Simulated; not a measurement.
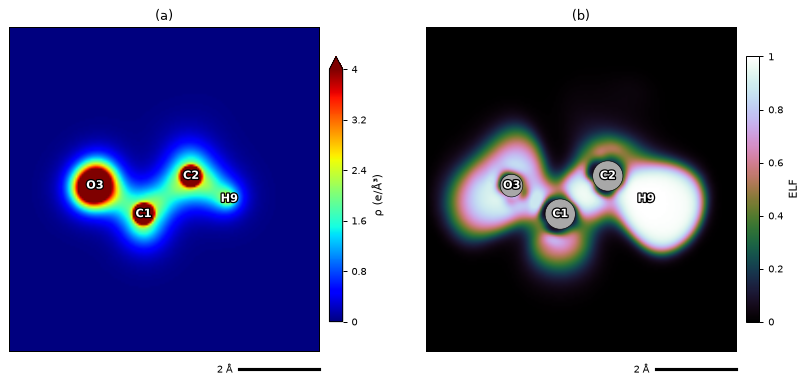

C$_{2}$H$_{6}$O$_{2}$ (SMILES OCCO). (a) total electron density; (b) ELF on the plane of atoms C1, C2 and H9. Grey discs cover the atomic cores in the ELF map.

Geometry: B3LYP-D3(BJ)/def2-SVP.

These are results of an electronic-structure code, isolated molecule in a Gaussian basis; Kohn-Sham density functional theory, functional PBE0, not measurements.

Input file:

```
crystal:
  periodic: [false, false, false]
  atoms:
    - {symbol: C, position_ang: [0.677017, -0.844684, 0.286728]}
    - {symbol: C, position_ang: [-0.575928, -1.186697, 1.073813]}
    - {symbol: O, position_ang: [0.407384, -0.796403, -1.092267]}
    - {symbol: O, position_ang: [-1.530213, -0.184239, 0.758723]}
    - {symbol: H, position_ang: [-0.392986, -0.256217, -1.176799]}
    - {symbol: H, position_ang: [1.078608, 0.119834, 0.663052]}
    - {symbol: H, position_ang: [1.448152, -1.613379, 0.458740]}
    - {symbol: H, position_ang: [-0.932882, -2.188961, 0.766944]}
    - {symbol: H, position_ang: [-0.350917, -1.217412, 2.159013]}
    - {symbol: H, position_ang: [-2.402892, -0.476793, 1.046260]}
basis:
  gaussian: {orbitals: def2-TZVPD}
hamiltonian: {xc: pbe0}
output: {forces: true, orbitals: {seedname: orbitals}}
```

Run with:

```sh
dft run input.yaml --threads 2 --pin off --max-ram 4350MiB --events-out events.jsonl --progress --plain --runs-dir runs
```

**Describe what can be read from this map.**

Atoms in the plane: C, O and H.
C–O (1.41 Å): the density is about 2.1 e/Å³ at the midpoint, with its minimum of 1.8 e/Å³ about 0.5 Å from C; the ELF peaks at about 0.90 between the atoms: a polar covalent bond.
C–C (1.52 Å): the density is about 1.8 e/Å³ at the midpoint; the ELF peaks at about 0.95 between the atoms, as expected for localised, covalent bonding.
C–H (1.11 Å): ρ at the midpoint is about 2 e/Å³; the ELF climbs to about 1 towards the hydrogen, as it does in any bond to H (an ordinary covalent bond to hydrogen).
The ELF also peaks beside O3, away from the bonds: lone-pair regions.

The run behind this (10 atoms in its input) took 1.8 s (wall time) on 2 threads of AMD EPYC 9R45 (Zen 5). The host was shared, so the time is rough. The program was a development build.
